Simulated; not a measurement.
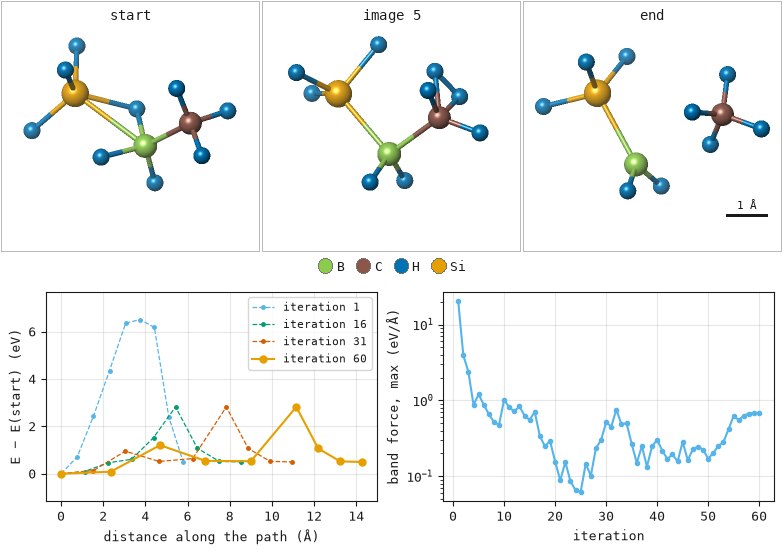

A nudged-elastic-band calculation for CH₉BSi. Images are numbered from 0 (start) to 8 (end). The plot follows the band through its iterations. Style: ball-and-stick. Shown at a tilt.

Level of theory: RKS PBE0/def2-SVP. Run with 7 movable images; climbing image; force threshold 0.03 eV/Å; iteration limit 60; starting path through a guess of the saddle point.

**How did the profile develop, and is the result final?**

The result isn't final. The band hadn't converged when the run stopped after 60 iterations. The largest component of the band force went from 20 to 0.67 eV/Å. The barrier read from it is provisional, though the highest image hardly moved in the last two iterations. The first iteration put the highest image at 6.51 eV. The energy climbs by 2.82 eV to image 5 and then falls by 2.32 eV, so the end point sits at +0.50 eV.

Cost: 9.7 min on 2 threads of Arm Neoverse V2 (shared host), peak memory 0.18 GiB.
